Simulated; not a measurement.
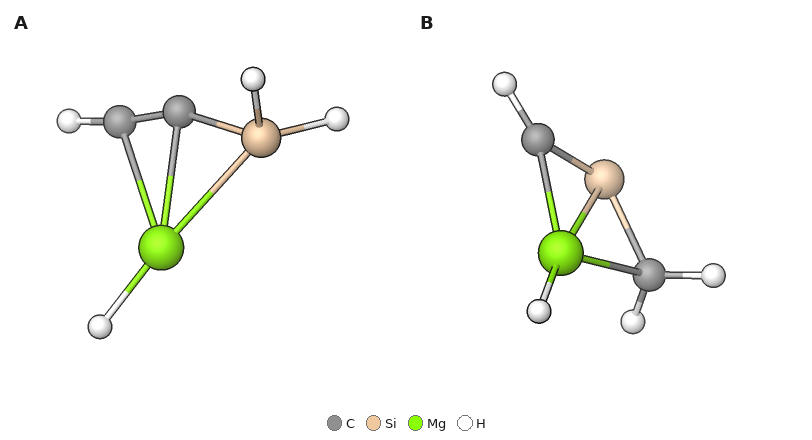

2 stationary structures of one formula. Geometries: PBE0-D4/def2-TZVP. Electronic energies: RHF-CCSD(T) (frozen core)/def2-TZVPP, without zero-point energy. No frequency run is at hand to confirm each as a minimum. Each is one conformer, not always the lowest.

### Which structure is the most stable?

A is lowest (Cs); B lies 96.0 kJ/mol above it (Cs).

Cost: of two timed runs behind this (CCSD(T)/def2-TZVPP), the shorter needed 65 s of wall time and the longer 80 s, on 2 threads of Intel Xeon Platinum 8175M. Shared hosts; development build.
